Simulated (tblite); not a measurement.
# Run report: C3H4GeO2, saddle-point search

The run: saddle-point search of C3H4GeO2, SMILES C#CC(=O)[O][GeH3]. Method and program: GFN2-xTB saddle search (eigenvector following) and harmonic vibrations, gas phase (tblite 0.8.0).

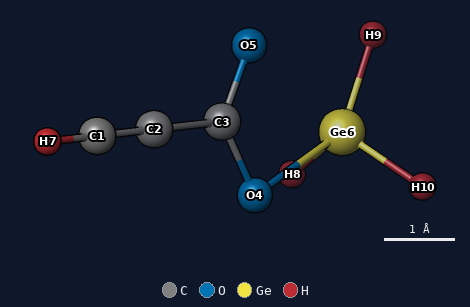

The input geometry (ball-and-stick view, seen at a tilt; atoms are numbered from 1 in the order of the input). Sticks mark near contacts.

### Results in brief

| quantity | value |
| --- | --- |
| outcome | converged |
| total energy | −502.2788 eV |
| point group | Cs |
| hardware | 1 CPU thread, shared host |
| wall time | 1.7 s |
| peak memory | 0.19 GiB |

### The input
```
{"job": {"xc": "GFN2-xTB", "basis": "xTB", "kind": "saddle"}, "charge": 0, "multiplicity": 1}
C      3.080124     0.525150     0.006896
C      1.896742     0.335969     0.064844
C      0.480884     0.107117     0.129562
O     -0.136321    -0.177159    -0.940228
O     -0.144377     0.182192     1.195901
Ge    -2.003119    -0.356186    -0.097158
H      4.116123     0.691477    -0.041271
H     -2.093351    -1.802015    -0.488808
H     -2.637895    -0.135448     1.256980
H     -2.558811     0.628902    -1.086717
```

The first line tells a small driver script what to run in tblite; the rest is the geometry in Å.

Command:
```bash
OMP_NUM_THREADS=1 python <driver script> task.json out
```

### Output
```
step      E/eV     max force
  0    -502.21553   0.0318
  1    -502.22215   0.1113
  2    -502.21936   0.0475
  3    -502.22501   0.1051
  4    -502.22115   0.0478
  5    -502.22439   0.0570
  6    -502.22808   0.0629
  7    -502.23206   0.0721
  8    -502.23598   0.0761
  9    -502.23964   0.0769
 10    -502.24294   0.0756
 11    -502.24766   0.0738
 12    -502.25446   0.0964
 13    -502.26074   0.1211
 14    -502.26717   0.1526
 15    -502.27262   0.0885
 16    -502.27755   0.0979
 17    -502.27867   0.1211
 18    -502.27878   0.0079
 19    -502.27865   0.1021
 20    -502.27880   0.0132
 21    -502.27880   0.0000
lowest wavenumbers (cm-1): -280.1 88.6 119.6 205.5 253.9 261.5
```

### Trajectory as extended XYZ (Å, eV, eV/Å), 12 frames, from step=0 to step=21
```
10
Properties=species:S:1:pos:R:3:forces:R:3 step=0 energy=-502.21553
C     3.0801    0.5252    0.0069   -0.0270  -0.0040   0.0040
C     1.8967    0.3360    0.0648    0.0310   0.0000  -0.0070
C     0.4809    0.1071    0.1296   -0.0060  -0.0030   0.0020
O    -0.1363   -0.1772   -0.9402   -0.0230   0.0200   0.0020
O    -0.1444    0.1822    1.1959    0.0090  -0.0240   0.0080
Ge   -2.0031   -0.3562   -0.0972    0.0110   0.0020  -0.0110
H     4.1161    0.6915   -0.0413    0.0120   0.0030   0.0020
H    -2.0934   -1.8020   -0.4888    0.0120  -0.0090   0.0130
H    -2.6379   -0.1354    1.2570   -0.0030   0.0160  -0.0040
H    -2.5588    0.6289   -1.0867   -0.0160   0.0000  -0.0100
10
Properties=species:S:1:pos:R:3:forces:R:3 step=1 energy=-502.22215
C     3.0802    0.5248    0.0116   -0.0040  -0.0020   0.0010
C     1.8975    0.3292    0.0595   -0.0030  -0.0050   0.0010
C     0.4815    0.0986    0.1204   -0.0460  -0.0100   0.0110
O    -0.1455   -0.1284   -0.9579    0.0100   0.0580   0.0810
O    -0.1362    0.1217    1.1959    0.0380  -0.0550  -0.0890
Ge   -2.0035   -0.3478   -0.0948    0.0000   0.0010  -0.0100
H     4.1162    0.6956   -0.0302   -0.0020   0.0000   0.0010
H    -2.0670   -1.8029   -0.4564    0.0220   0.0080   0.0240
H    -2.6428   -0.1016    1.2537    0.0010   0.0280  -0.0070
H    -2.5803    0.6107   -1.1019   -0.0150  -0.0230  -0.0130
10
Properties=species:S:1:pos:R:3:forces:R:3 step=3 energy=-502.22501
C     3.0798    0.5244    0.0119    0.0010  -0.0010   0.0010
C     1.8973    0.3279    0.0607   -0.0090  -0.0060   0.0010
C     0.4813    0.0966    0.1191   -0.0410  -0.0100   0.0080
O    -0.1467   -0.1125   -0.9616    0.0080   0.0600   0.0690
O    -0.1361    0.1028    1.1953    0.0340  -0.0590  -0.0800
Ge   -2.0033   -0.3453   -0.0935    0.0000   0.0040  -0.0080
H     4.1155    0.6958   -0.0300    0.0000   0.0000   0.0020
H    -2.0580   -1.8022   -0.4473    0.0260   0.0060   0.0270
H    -2.6451   -0.0916    1.2524   -0.0010   0.0310  -0.0070
H    -2.5848    0.6041   -1.1070   -0.0170  -0.0250  -0.0140
10
Properties=species:S:1:pos:R:3:forces:R:3 step=5 energy=-502.22439
C     3.0794    0.5256    0.0112   -0.0010  -0.0020   0.0020
C     1.8974    0.3270    0.0624   -0.0010  -0.0040   0.0010
C     0.4815    0.0948    0.1196   -0.0090  -0.0060  -0.0030
O    -0.1443   -0.1181   -0.9603   -0.0030   0.0500   0.0050
O    -0.1382    0.1042    1.1938    0.0090  -0.0540  -0.0160
Ge   -2.0029   -0.3455   -0.0927    0.0000   0.0070   0.0000
H     4.1148    0.6988   -0.0321   -0.0010  -0.0010   0.0030
H    -2.0613   -1.8013   -0.4489    0.0260   0.0020   0.0260
H    -2.6463   -0.0925    1.2525   -0.0040   0.0290  -0.0040
H    -2.5800    0.6071   -1.1055   -0.0170  -0.0210  -0.0150
10
Properties=species:S:1:pos:R:3:forces:R:3 step=7 energy=-502.23206
C     3.0784    0.5248    0.0123   -0.0010  -0.0030   0.0030
C     1.8970    0.3229    0.0649   -0.0030  -0.0060   0.0010
C     0.4811    0.0893    0.1156   -0.0150  -0.0070  -0.0030
O    -0.1469   -0.0813   -0.9695   -0.0010   0.0620   0.0120
O    -0.1379    0.0595    1.1910    0.0120  -0.0640  -0.0310
Ge   -2.0025   -0.3395   -0.0892    0.0000   0.0070   0.0010
H     4.1134    0.7005   -0.0308   -0.0010  -0.0010   0.0050
H    -2.0404   -1.7996   -0.4272    0.0330   0.0040   0.0330
H    -2.6517   -0.0686    1.2499   -0.0040   0.0350  -0.0040
H    -2.5905    0.5919   -1.1170   -0.0190  -0.0260  -0.0170
10
Properties=species:S:1:pos:R:3:forces:R:3 step=9 energy=-502.23964
C     3.0766    0.5265    0.0124   -0.0040  -0.0040   0.0040
C     1.8968    0.3164    0.0697   -0.0010  -0.0060   0.0010
C     0.4813    0.0798    0.1125   -0.0150  -0.0060  -0.0060
O    -0.1462   -0.0531   -0.9767    0.0000   0.0680   0.0100
O    -0.1399    0.0150    1.1866    0.0110  -0.0660  -0.0380
Ge   -2.0017   -0.3336   -0.0848    0.0000   0.0070   0.0040
H     4.1105    0.7086   -0.0326   -0.0020  -0.0030   0.0080
H    -2.0259   -1.7966   -0.4076    0.0370   0.0030   0.0360
H    -2.6580   -0.0444    1.2473   -0.0030   0.0370  -0.0030
H    -2.5934    0.5814   -1.1268   -0.0220  -0.0290  -0.0160
10
Properties=species:S:1:pos:R:3:forces:R:3 step=11 energy=-502.24766
C     3.0736    0.5314    0.0126   -0.0070  -0.0070   0.0060
C     1.8970    0.3052    0.0762    0.0020  -0.0050  -0.0020
C     0.4822    0.0639    0.1081   -0.0150  -0.0020  -0.0110
O    -0.1426   -0.0284   -0.9849    0.0000   0.0690   0.0070
O    -0.1435   -0.0380    1.1784    0.0090  -0.0600  -0.0420
Ge   -2.0006   -0.3268   -0.0788    0.0000   0.0060   0.0060
H     4.1051    0.7260   -0.0346   -0.0020  -0.0070   0.0130
H    -2.0169   -1.7924   -0.3858    0.0390   0.0030   0.0370
H    -2.6637   -0.0143    1.2451   -0.0020   0.0340  -0.0010
H    -2.5906    0.5735   -1.1362   -0.0240  -0.0310  -0.0130
10
Properties=species:S:1:pos:R:3:forces:R:3 step=13 energy=-502.26074
C     3.0691    0.5361    0.0177   -0.0110  -0.0100   0.0080
C     1.8969    0.2874    0.0801    0.0000  -0.0040  -0.0070
C     0.4826    0.0428    0.0915   -0.0520   0.0010  -0.0100
O    -0.1399    0.0223   -1.0044    0.0180   0.0620   0.0830
O    -0.1487   -0.1224    1.1551    0.0380  -0.0260  -0.1120
Ge   -1.9992   -0.3166   -0.0664   -0.0060  -0.0030  -0.0010
H     4.0975    0.7478   -0.0252   -0.0030  -0.0140   0.0180
H    -1.9958   -1.7865   -0.3455    0.0310   0.0030   0.0290
H    -2.6673    0.0356    1.2459    0.0070   0.0250  -0.0010
H    -2.5954    0.5535   -1.1487   -0.0240  -0.0330  -0.0060
10
Properties=species:S:1:pos:R:3:forces:R:3 step=15 energy=-502.27262
C     3.0696    0.5206    0.0293    0.0070  -0.0060   0.0060
C     1.8936    0.2873    0.0727   -0.0170   0.0000  -0.0140
C     0.4767    0.0600    0.0617   -0.0410   0.0070  -0.0200
O    -0.1455    0.1061   -1.0294    0.0200   0.0310   0.0800
O    -0.1577   -0.1602    1.1173    0.0330   0.0050  -0.0820
Ge   -1.9988   -0.3139   -0.0498   -0.0090  -0.0150  -0.0120
H     4.1012    0.7185    0.0028    0.0020  -0.0130   0.0180
H    -1.9386   -1.7861   -0.3064    0.0060   0.0090   0.0140
H    -2.6720    0.0577    1.2543    0.0070   0.0090   0.0030
H    -2.6285    0.5101   -1.1524   -0.0070  -0.0270   0.0070
10
Properties=species:S:1:pos:R:3:forces:R:3 step=17 energy=-502.27867
C     3.0761    0.4884    0.0498   -0.0950  -0.0170   0.0030
C     1.8876    0.3174    0.0384    0.1190   0.0220  -0.0050
C     0.4667    0.1177    0.0174   -0.0050   0.0010  -0.0050
O    -0.1699    0.2054   -1.0585    0.0050  -0.0030   0.0190
O    -0.1542   -0.1421    1.0744    0.0040   0.0030  -0.0120
Ge   -1.9992   -0.3221   -0.0349    0.0010  -0.0050  -0.0080
H     4.1172    0.6361    0.0630   -0.0350  -0.0050  -0.0010
H    -1.8711   -1.7927   -0.2751   -0.0030   0.0100   0.0000
H    -2.6667    0.0486    1.2716    0.0000   0.0000   0.0010
H    -2.6866    0.4432   -1.1460    0.0080  -0.0060   0.0080
10
Properties=species:S:1:pos:R:3:forces:R:3 step=19 energy=-502.27865
C     3.0747    0.4838    0.0531   -0.0920  -0.0040  -0.0080
C     1.8848    0.3269    0.0332    0.1010   0.0000   0.0150
C     0.4651    0.1243    0.0152    0.0010   0.0000   0.0030
O    -0.1733    0.2068   -1.0593   -0.0050   0.0020  -0.0170
O    -0.1528   -0.1359    1.0737   -0.0040  -0.0010   0.0020
Ge   -1.9976   -0.3241   -0.0338   -0.0020   0.0000   0.0030
H     4.1151    0.6269    0.0656    0.0150   0.0010   0.0030
H    -1.8683   -1.7932   -0.2762    0.0020  -0.0040   0.0030
H    -2.6648    0.0445    1.2731   -0.0030   0.0000   0.0010
H    -2.6828    0.4400   -1.1446   -0.0130   0.0050  -0.0030
10
Properties=species:S:1:pos:R:3:forces:R:3 step=21 energy=-502.27880
C     3.0751    0.4869    0.0517    0.0000   0.0000   0.0000
C     1.8871    0.3204    0.0352    0.0000   0.0000   0.0000
C     0.4666    0.1198    0.0153    0.0000   0.0000   0.0000
O    -0.1716    0.2063   -1.0594    0.0000   0.0000   0.0000
O    -0.1525   -0.1407    1.0730    0.0000   0.0000   0.0000
Ge   -1.9985   -0.3227   -0.0346    0.0000   0.0000   0.0000
H     4.1155    0.6331    0.0662    0.0000   0.0000   0.0000
H    -1.8706   -1.7925   -0.2749    0.0000   0.0000   0.0000
H    -2.6647    0.0480    1.2725    0.0000   0.0000   0.0000
H    -2.6864    0.4414   -1.1449    0.0000   0.0000   0.0000
```

Hardware: one thread of Arm Neoverse V2. The machine was shared with other jobs.
